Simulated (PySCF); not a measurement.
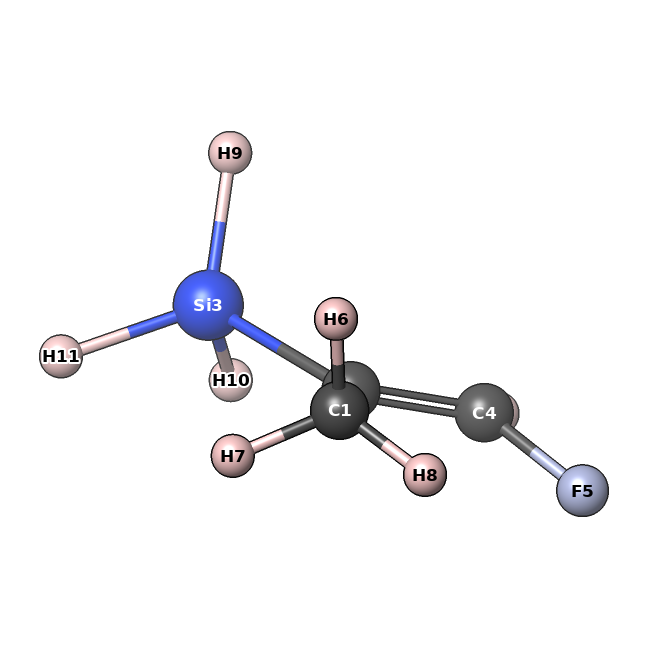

C2 lies behind C1. The molecule seen nearly along the C1–C2 bond, C1 in front. Depth is shown by fading: the farther an atom, the more it takes the colour of the background. Geometry: a frame of a GFN2-xTB molecular-dynamics simulation, not a minimum.

**What is the torsion angle H6–C1–C2–Si3? The sign is positive where the front bond must turn clockwise to cover the back bond.**

−65°, synclinal (gauche).

Cost: the PBE0/pcSseg-1 NMR shielding run behind this (12 atoms in its input) took 25 s on one thread (processor not recorded).
